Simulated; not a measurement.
## C4H7FSi: geometry relaxation (part 1 of 2)

- system: C4H7FSi
- method: RKS PBE-D4/def2-SVP

It belongs to a series of runs on one base structure; here: end point B relaxed. Figures and captions count atoms from 1; the log counts them from 0 in places.

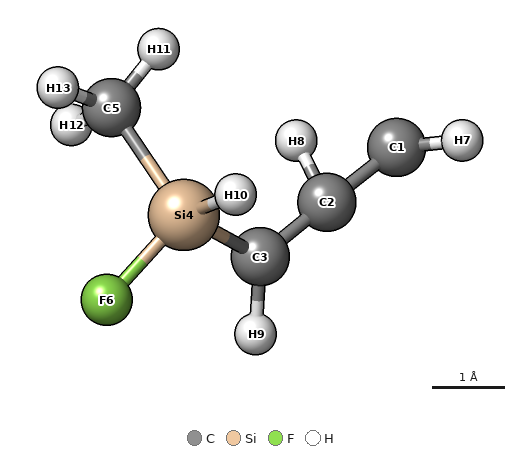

Fig. 1: The input geometry (ball-and-stick view, seen at a tilt; atoms are numbered from 1 in the order of the input). Bond lengths as drawn: C–C 1.31 to 1.35 Å, C–H 1.04 to 1.13 Å, C–Si 1.84 to 1.91 Å, F–Si 1.63 Å and H–Si 1.41 Å.

## The input
```yaml
crystal:
  periodic: [false, false, false]
  atoms:
    - { symbol: C, position_ang: [0.2835, -2.302, 1.3839] }
    - { symbol: C, position_ang: [0.1412, -0.9678, 1.2879] }
    - { symbol: C, position_ang: [0.0162, 0.329, 1.2118] }
    - { symbol: Si, position_ang: [0.4799, 1.2442, -0.3113] }
    - { symbol: C, position_ang: [-0.624, 0.675, -1.7558] }
    - { symbol: F, position_ang: [0.0788, 2.7975, -0.0342] }
    - { symbol: H, position_ang: [1.214, -2.7314, 1.5806] }
    - { symbol: H, position_ang: [-0.54011, -1.46783, 0.59951] }
    - { symbol: H, position_ang: [-0.2338, 0.9302, 2.1313] }
    - { symbol: H, position_ang: [1.8493, 1.1237, -0.6242] }
    - { symbol: H, position_ang: [-0.442, -0.365, -1.9676] }
    - { symbol: H, position_ang: [-1.6744, 0.7889, -1.5021] }
    - { symbol: H, position_ang: [-0.4621, 1.3078, -2.6447] }
basis:
  gaussian: { orbitals: def2-SVP }
hamiltonian:
  xc: pbe
  dispersion: d4
relax:
  f_tol: 0.02
  max_steps: 50
```

Machine: 2 threads of AMD EPYC (Zen 3), 16 GiB of memory available, shared host.

Command:
```bash
dft run input.yaml --threads 2 --pin off --max-ram 3072MiB --backend cpu --events-out ev --progress --plain --runs-dir out
```

## Log
```
The last accepted step is kept in [file] (removed where the run ends without a failure and the disk answers)
Engine: dft, x86_64-unknown-linux-gnu
Functional definition: PBE
  parameter kappa = 0.804
  parameter beta = 0.06672455060314922
  exchange = pbe_x(kappa = kappa, mu = beta*pi^2/3)
  correlation = pbe_c(beta = beta)
1382 factors; their error is unknown
mean field evaluation 1: about -14819.3752 eV, gradient 7.4e1 eV
mean field evaluation 2: about -14801.6854 eV, gradient 1.1e2 eV
mean field evaluation 4: about -14832.6711 eV, gradient 1.0e1 eV
mean field evaluation 8: about -14832.9611 eV, gradient 2.0e-1 eV
mean field evaluation 16: about -14832.8839 eV, gradient 3.1e-3 eV
mean field -14832.88387370 eV, -545.0984282688 hartree, gradient 1.4e-5 eV, S^2 0.000000; 0 other end points of the search recorded, 0 dependent functions left out
the calculation of the forces begins
reference -14832.88391186 eV, -545.0984296710 hartree; 27, 27 occupied and 96, 96 virtual orbitals, 1382 factors
relax step   1: F+E_penalty+E_count = -14833.16416367 eV  Δ(F+E_penalty+E_count) = +0.000e0 eV  max|allowed force component| = 3.760e0 eV/Å  Δτ_max = 0.0000 Å  (31 SCF iters, accepted)
these checks for a lower state are left out or cut short: starts, cluster_reference, orbital_swaps, neighbouring_geometries, increment
1382 factors; their error is unknown
mean field -14833.78920596 eV, -545.1316986154 hartree, gradient 2.4e-5 eV, S^2 0.000000; 0 other end points of the search recorded, 0 dependent functions left out
[... from here on the field's lines of each further geometry are left out, up to the last ...]
relax step   2: F+E_penalty+E_count = -14834.06568100 eV  Δ(F+E_penalty+E_count) = -9.015e-1 eV  max|allowed force component| = 2.258e0 eV/Å  Δτ_max = 0.1979 Å  (31 SCF iters, accepted)
relax step   3: F+E_penalty+E_count = -14834.47196431 eV  Δ(F+E_penalty+E_count) = -4.063e-1 eV  max|allowed force component| = 2.804e0 eV/Å  Δτ_max = 0.1975 Å  (38 SCF iters, accepted)
relax step   4: F+E_penalty+E_count = -14834.93683680 eV  Δ(F+E_penalty+E_count) = -4.649e-1 eV  max|allowed force component| = 2.790e0 eV/Å  Δτ_max = 0.1948 Å  (31 SCF iters, accepted)
relax step   5: F+E_penalty+E_count = -14835.60827084 eV  Δ(F+E_penalty+E_count) = -6.714e-1 eV  max|allowed force component| = 1.916e0 eV/Å  Δτ_max = 0.1950 Å  (39 SCF iters, accepted)
relax step   6: F+E_penalty+E_count = -14836.19251728 eV  Δ(F+E_penalty+E_count) = -5.842e-1 eV  max|allowed force component| = 2.211e0 eV/Å  Δτ_max = 0.1951 Å  (31 SCF iters, accepted)
relax step   7: F+E_penalty+E_count = -14836.55924047 eV  Δ(F+E_penalty+E_count) = -3.667e-1 eV  max|allowed force component| = 2.455e0 eV/Å  Δτ_max = 0.2000 Å  (29 SCF iters, accepted)
relax step   8: F+E_penalty+E_count = -14836.86374442 eV  Δ(F+E_penalty+E_count) = -3.045e-1 eV  max|allowed force component| = 1.420e0 eV/Å  Δτ_max = 0.2000 Å  (30 SCF iters, accepted)
relax step   9: F+E_penalty+E_count = -14836.94883113 eV  Δ(F+E_penalty+E_count) = -8.509e-2 eV  max|allowed force component| = 8.733e-1 eV/Å  Δτ_max = 0.1937 Å  (30 SCF iters, accepted)
relax step  10: F+E_penalty+E_count = -14836.98671004 eV  Δ(F+E_penalty+E_count) = -3.788e-2 eV  max|allowed force component| = 4.454e-1 eV/Å  Δτ_max = 0.2000 Å  (29 SCF iters, accepted)
relax step  11: F+E_penalty+E_count = -14837.03012737 eV  Δ(F+E_penalty+E_count) = -4.342e-2 eV  max|allowed force component| = 4.707e-1 eV/Å  Δτ_max = 0.1579 Å  (30 SCF iters, accepted)
relax step  12: F+E_penalty+E_count = -14836.99040317 eV  Δ(F+E_penalty+E_count) = +3.972e-2 eV  max|allowed force component| = 1.171e0 eV/Å  Δτ_max = 0.1398 Å  (28 SCF iters, rejected (line search))
relax step  13: F+E_penalty+E_count = -14837.05669513 eV  Δ(F+E_penalty+E_count) = -2.657e-2 eV  max|allowed force component| = 3.743e-1 eV/Å  Δτ_max = 0.0691 Å  (31 SCF iters, accepted)
relax step  14: F+E_penalty+E_count = -14837.07264236 eV  Δ(F+E_penalty+E_count) = -1.595e-2 eV  max|allowed force component| = 1.448e-1 eV/Å  Δτ_max = 0.1000 Å  (31 SCF iters, accepted)
relax step  15: F+E_penalty+E_count = -14837.07944722 eV  Δ(F+E_penalty+E_count) = -6.805e-3 eV  max|allowed force component| = 1.998e-1 eV/Å  Δτ_max = 0.1500 Å  (29 SCF iters, accepted)
relax step  16: F+E_penalty+E_count = -14837.01384393 eV  Δ(F+E_penalty+E_count) = +6.560e-2 eV  max|allowed force component| = 4.023e-1 eV/Å  Δτ_max = 0.1999 Å  (30 SCF iters, rejected (line search))
relax step  17: F+E_penalty+E_count = -14837.08829392 eV  Δ(F+E_penalty+E_count) = -8.847e-3 eV  max|allowed force component| = 1.078e-1 eV/Å  Δτ_max = 0.0999 Å  (31 SCF iters, accepted)
relax step  18: F+E_penalty+E_count = -14837.09045365 eV  Δ(F+E_penalty+E_count) = -2.160e-3 eV  max|allowed force component| = 1.922e-1 eV/Å  Δτ_max = 0.0757 Å  (30 SCF iters, accepted)
relax step  19: F+E_penalty+E_count = -14837.09146466 eV  Δ(F+E_penalty+E_count) = -1.011e-3 eV  max|allowed force component| = 2.525e-1 eV/Å  Δτ_max = 0.0621 Å  (30 SCF iters, accepted)
relax step  20: F+E_penalty+E_count = -14837.09265779 eV  Δ(F+E_penalty+E_count) = -1.193e-3 eV  max|allowed force component| = 2.797e-1 eV/Å  Δτ_max = 0.0433 Å  (30 SCF iters, accepted)
relax step  21: F+E_penalty+E_count = -14837.09647569 eV  Δ(F+E_penalty+E_count) = -3.818e-3 eV  max|allowed force component| = 3.377e-1 eV/Å  Δτ_max = 0.0914 Å  (30 SCF iters, accepted)
relax step  22: F+E_penalty+E_count = -14837.10406535 eV  Δ(F+E_penalty+E_count) = -7.590e-3 eV  max|allowed force component| = 1.130e-1 eV/Å  Δτ_max = 0.1069 Å  (29 SCF iters, accepted)
relax step  23: F+E_penalty+E_count = -14837.10728107 eV  Δ(F+E_penalty+E_count) = -3.216e-3 eV  max|allowed force component| = 1.700e-1 eV/Å  Δτ_max = 0.1338 Å  (29 SCF iters, accepted)
relax step  24: F+E_penalty+E_count = -14837.10914143 eV  Δ(F+E_penalty+E_count) = -1.860e-3 eV  max|allowed force component| = 1.210e-1 eV/Å  Δτ_max = 0.0235 Å  (31 SCF iters, accepted)
relax step  25: F+E_penalty+E_count = -14837.10462253 eV  Δ(F+E_penalty+E_count) = +4.519e-3 eV  max|allowed force component| = 2.593e-1 eV/Å  Δτ_max = 0.1463 Å  (30 SCF iters, rejected (line search))
relax step  26: F+E_penalty+E_count = -14837.11270335 eV  Δ(F+E_penalty+E_count) = -3.562e-3 eV  max|allowed force component| = 7.134e-2 eV/Å  Δτ_max = 0.0712 Å  (31 SCF iters, accepted)
relax step  27: F+E_penalty+E_count = -14837.10962312 eV  Δ(F+E_penalty+E_count) = +3.080e-3 eV  max|allowed force component| = 2.150e-1 eV/Å  Δτ_max = 0.0981 Å  (30 SCF iters, rejected (line search))
relax step  28: F+E_penalty+E_count = -14837.11449023 eV  Δ(F+E_penalty+E_count) = -1.787e-3 eV  max|allowed force component| = 4.273e-2 eV/Å  Δτ_max = 0.0490 Å  (31 SCF iters, accepted)
relax step  29: F+E_penalty+E_count = -14837.11587991 eV  Δ(F+E_penalty+E_count) = -1.390e-3 eV  max|allowed force component| = 8.581e-2 eV/Å  Δτ_max = 0.0486 Å  (30 SCF iters, accepted)
relax step  30: F+E_penalty+E_count = -14837.11661927 eV  Δ(F+E_penalty+E_count) = -7.394e-4 eV  max|allowed force component| = 1.183e-1 eV/Å  Δτ_max = 0.0443 Å  (30 SCF iters, accepted)
relax step  31: F+E_penalty+E_count = -14837.11744757 eV  Δ(F+E_penalty+E_count) = -8.283e-4 eV  max|allowed force component| = 1.154e-1 eV/Å  Δτ_max = 0.0264 Å  (31 SCF iters, accepted)
relax step  32: F+E_penalty+E_count = -14837.11785662 eV  Δ(F+E_penalty+E_count) = -4.090e-4 eV  max|allowed force component| = 1.634e-1 eV/Å  Δτ_max = 0.0825 Å  (30 SCF iters, accepted)
relax step  33: F+E_penalty+E_count = -14837.11680228 eV  Δ(F+E_penalty+E_count) = +1.054e-3 eV  max|allowed force component| = 1.826e-1 eV/Å  Δτ_max = 0.0494 Å  (30 SCF iters, rejected (line search))
relax step  34: F+E_penalty+E_count = -14837.12063826 eV  Δ(F+E_penalty+E_count) = -2.782e-3 eV  max|allowed force component| = 3.530e-2 eV/Å  Δτ_max = 0.0247 Å  (32 SCF iters, accepted)
relax step  35: F+E_penalty+E_count = -14837.12133929 eV  Δ(F+E_penalty+E_count) = -7.010e-4 eV  max|allowed force component| = 1.612e-2 eV/Å  Δτ_max = 0.0343 Å  (30 SCF iters, accepted)
relax step  36: F+E_penalty+E_count = -14837.12212551 eV  Δ(F+E_penalty+E_count) = -7.862e-4 eV  max|allowed force component| = 4.355e-2 eV/Å  Δτ_max = 0.0817 Å  (30 SCF iters, accepted)
relax step  37: F+E_penalty+E_count = -14837.12236150 eV  Δ(F+E_penalty+E_count) = -2.360e-4 eV  max|allowed force component| = 4.040e-2 eV/Å  Δτ_max = 0.0137 Å  (32 SCF iters, accepted)
relax step  38: F+E_penalty+E_count = -14837.12266675 eV  Δ(F+E_penalty+E_count) = -3.052e-4 eV  max|allowed force component| = 3.429e-2 eV/Å  Δτ_max = 0.0214 Å  (32 SCF iters, accepted)
relax step  39: F+E_penalty+E_count = -14837.12279444 eV  Δ(F+E_penalty+E_count) = -1.277e-4 eV  max|allowed force component| = 3.937e-2 eV/Å  Δτ_max = 0.0193 Å  (32 SCF iters, accepted)
relax step  40: F+E_penalty+E_count = -14837.12292981 eV  Δ(F+E_penalty+E_count) = -1.354e-4 eV  max|allowed force component| = 3.541e-2 eV/Å  Δτ_max = 0.0236 Å  (31 SCF iters, accepted)
relax step  41: F+E_penalty+E_count = -14837.12298008 eV  Δ(F+E_penalty+E_count) = -5.027e-5 eV  max|allowed force component| = 3.177e-2 eV/Å  Δτ_max = 0.0137 Å  (32 SCF iters, accepted)
relax step  42: F+E_penalty+E_count = -14837.12307309 eV  Δ(F+E_penalty+E_count) = -9.300e-5 eV  max|allowed force component| = 3.251e-2 eV/Å  Δτ_max = 0.0062 Å  (24 SCF iters, accepted)
relax step  43: F+E_penalty+E_count = -14837.12313012 eV  Δ(F+E_penalty+E_count) = -5.703e-5 eV  max|allowed force component| = 2.776e-2 eV/Å  Δτ_max = 0.0027 Å  (24 SCF iters, accepted)
the calculation of the forces begins
reference -14836.84346609 eV, -545.2439406052 hartree; 27, 27 occupied and 96, 96 virtual orbitals, 1382 factors
relax step  44: F+E_penalty+E_count = -14837.12316087 eV  Δ(F+E_penalty+E_count) = -3.075e-5 eV  max|allowed force component| = 1.560e-2 eV/Å  Δτ_max = 0.0047 Å  (24 SCF iters, accepted)
```

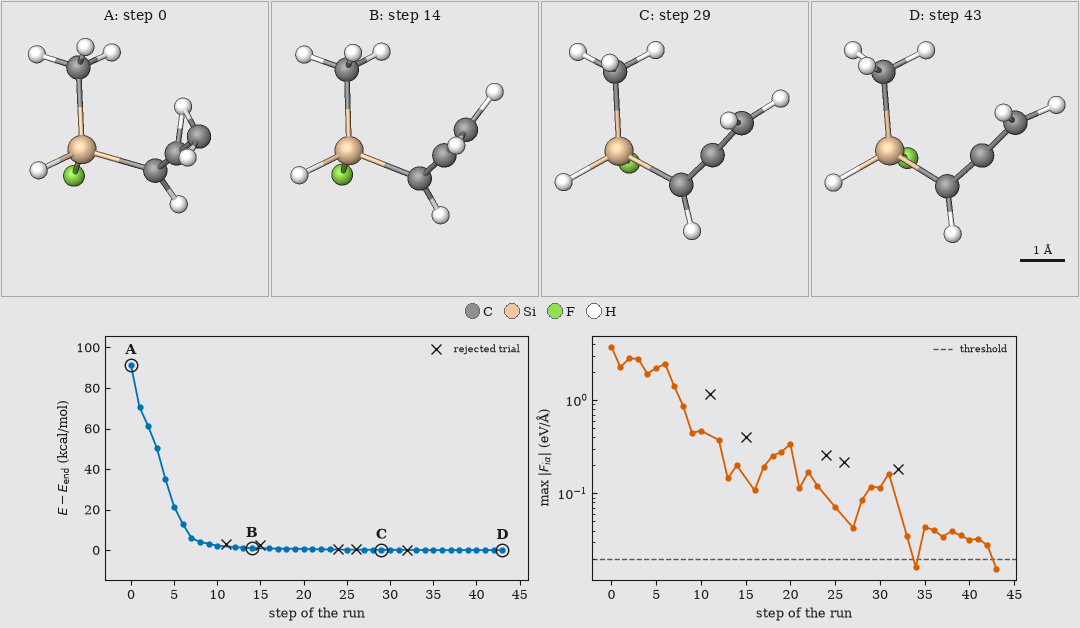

Fig. 2: Frames of the relaxation (ball-and-stick view, seen at a tilt) above the curves, on which the letters mark them (the first geometry is step 0 here and step 1 in the log).

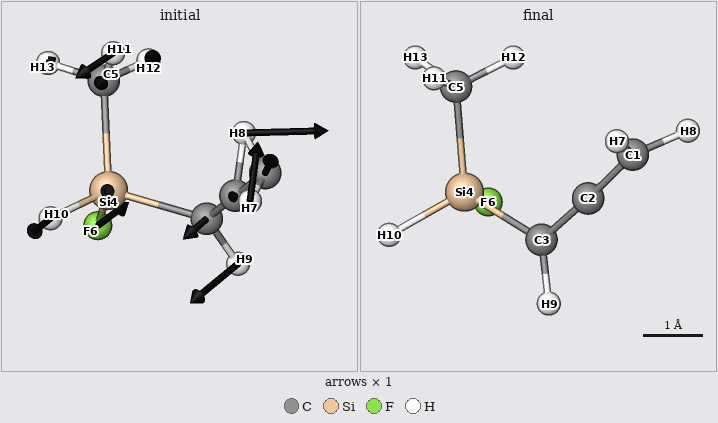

Fig. 3: Before (left) and after (right) the relaxation, at one scale (ball-and-stick view, seen at a tilt). The black arrows give the displacements, at true length. The energy falls by 91.3 kcal/mol in 43 geometry steps. The largest force component goes from 3.8 to 0.016 eV/Å. The line search rejected the trial steps at points 11, 15, 24, 26, 32 (counted from 0) and went back. H8 moves most after the best rigid fit: 1.48 Å. By element the largest moves are H 1.48 Å, F 0.78 Å, C 0.68 Å, Si 0.30 Å. Distances before and after: C2–H8 1.090 → 2.111 Å, C1–H8 1.410 → 1.103 Å, Si4–H10 1.410 → 1.503 Å, C1–H7 1.044 → 1.103 Å. Bonds break: C2–H8 (1.09 → 2.11 Å). Among the angles that change: C2–C1–H8 46.5° → 121.2°, H7–C1–H8 150.3° → 117.6°, F6–Si4–H10 111.0° → 105.7°. (Atoms are counted from 1 in the order of the input.)

```
1382 factors; their error is unknown
mean field -14836.84342623 eV, -545.2439391402 hartree, gradient 2.2e-5 eV, S^2 0.000000; 1 other end points of the search recorded, 0 dependent functions left out
the calculation of the forces begins
reference -14836.84346609 eV, -545.2439406052 hartree; 27, 27 occupied and 96, 96 virtual orbitals, 1382 factors
Total energy: -14837.12320074 eV, -545.2542206637 hartree
Atom 0 at    -0.282652    -2.054246     1.168337 Å, force     0.007931    -0.007915    -0.008298 eV/Å
Atom 1 at     0.130304    -0.804611     1.225068 Å, force     0.003826    -0.005270     0.002828 eV/Å
Atom 2 at     0.534490     0.451398     1.226184 Å, force     0.000098     0.007488     0.005087 eV/Å
Atom 3 at     0.318135     1.540066    -0.283622 Å, force    -0.015600     0.001370     0.000561 eV/Å
Atom 4 at    -0.282018     0.552742    -1.752578 Å, force    -0.002820    -0.003551    -0.008539 eV/Å
Atom 5 at    -0.794482     2.704031     0.072770 Å, force     0.004561    -0.002817     0.000085 eV/Å
Atom 6 at     0.390137    -2.864378     0.838929 Å, force    -0.008240     0.005276     0.004253 eV/Å
Atom 7 at    -1.308728    -2.331353     1.463035 Å, force    -0.002875    -0.000220     0.000340 eV/Å
Atom 8 at     0.998197     0.866125     2.142260 Å, force     0.002127     0.000723     0.001766 eV/Å
Atom 9 at     1.599487     2.273945    -0.564815 Å, force     0.006796     0.003617    -0.001780 eV/Å
Atom 10 at     0.495077    -0.167382    -2.080473 Å, force     0.003355    -0.001440    -0.000156 eV/Å
Atom 11 at    -1.192983    -0.023606    -1.494260 Å, force    -0.001034    -0.001224     0.004386 eV/Å
Atom 12 at    -0.518475     1.219540    -2.605726 Å, force     0.001876     0.003962    -0.000534 eV/Å
Dipole moment:     0.108165    -0.374318    -0.101008 e Å
```

## Trajectory as extended XYZ (Å, eV, eV/Å), 17 of the 44 frames kept, from step=1 to step=44
```
13
Properties=species:S:1:pos:R:3:forces:R:3 step=1 energy=-14833.16416
C     0.2835   -2.3020    1.3839   -3.1314   3.7597   0.0030
C     0.1412   -0.9678    1.2879    3.2241  -2.9119   3.3023
C     0.0162    0.3290    1.2118   -0.3940   3.2806   0.8831
Si    0.4799    1.2442   -0.3113   -2.6501  -0.1683  -0.5976
C    -0.6240    0.6750   -1.7558    0.7097   1.0615   0.5397
F     0.0788    2.7975   -0.0342    0.1541   0.6868   0.1433
H     1.2140   -2.7314    1.5806    2.1282  -1.4648  -0.2110
H    -0.5401   -1.4678    0.5995   -1.7543  -2.7921  -2.8486
H    -0.2338    0.9302    2.1313    0.0824  -0.3394  -0.4596
H     1.8493    1.1237   -0.6242    1.8994  -0.0216  -0.3779
H    -0.4420   -0.3650   -1.9676    0.2153  -1.0476  -0.4846
H    -1.6744    0.7889   -1.5021   -0.7026   0.0600   0.3756
H    -0.4621    1.3078   -2.6447    0.2190  -0.1029  -0.2679
```

Time and hardware: the PBE-D4/def2-SVP relaxation behind this (13 atoms in its input) needed 79 s (wall time) on 2 threads of AMD EPYC 7R43 (Zen 3). The machine was shared with other jobs. The program was a development build.
